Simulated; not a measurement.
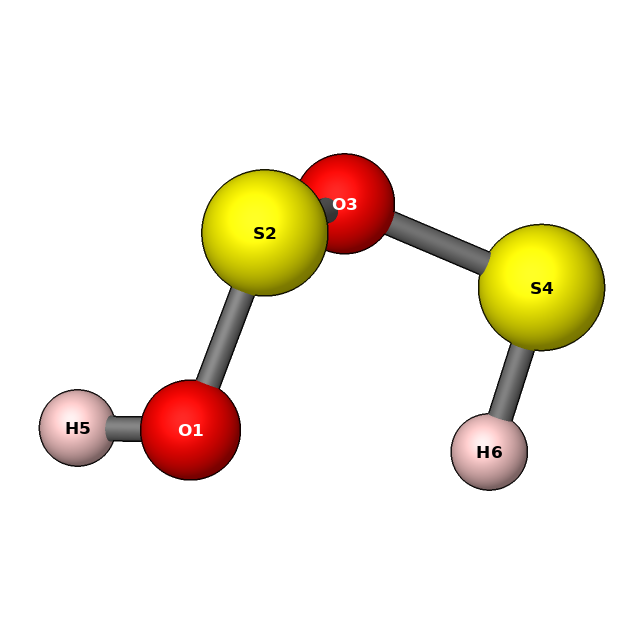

The questions are on Mulliken charges. The computed structure is the end point of a PBE0-D4/def2-TZVP optimisation. No frequency run is at hand to confirm it as a minimum. Level of theory: RKS PBE0-D4/def2-TZVP.

Q: Which atom carries the highest charge (most positive or least negative)?

A: H5 (0.33 e).

Q: And the lowest?

A: O1 (−0.41 e).

Give the Mulliken charges atom by atom.

| atom | value (e) |
| --- | --- |
| O1 | −0.41 |
| S2 | 0.22 |
| O3 | −0.27 |
| S4 | −0.03 |
| H5 | 0.33 |
| H6 | 0.17 |

Mulliken values depend strongly on the basis set and can even reverse the polarity of a bond.

Run time: the PBE0-D4/def2-TZVP relaxation behind this (6 atoms in its input) took 32 s on 2 threads of Arm Neoverse N1. The host was shared, and the program was a development build.
